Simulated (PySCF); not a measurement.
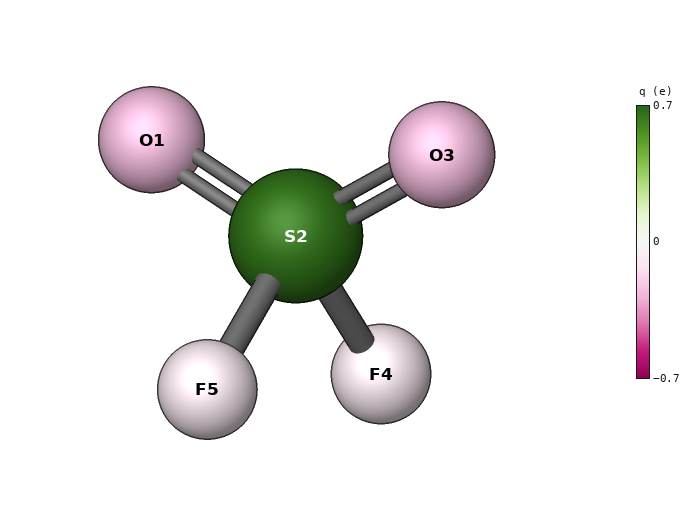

Atoms are coloured by their Hirshfeld charges. Computed geometry: PBE0-D3(BJ)/def2-SVP optimisation. No frequency run is at hand to confirm it as a minimum. Level of theory: PBE0/pcSseg-1 in chloroform (IEF-PCM) (PySCF 2.14.0).

List the Hirshfeld charges.

```json
{"atom": "O1", "value (e)": "−0.25"}
{"atom": "S2", "value (e)": "0.65"}
{"atom": "O3", "value (e)": "−0.25"}
{"atom": "F4", "value (e)": "−0.07"}
{"atom": "F5", "value (e)": "−0.07"}
```

The PBE0/pcSseg-1 NMR shielding run behind this (5 atoms in its input) needed 3.6 s of wall time on one thread of Arm Neoverse V2, with a peak memory of 0.43 GiB. The host was shared with other jobs, which can slow a run.
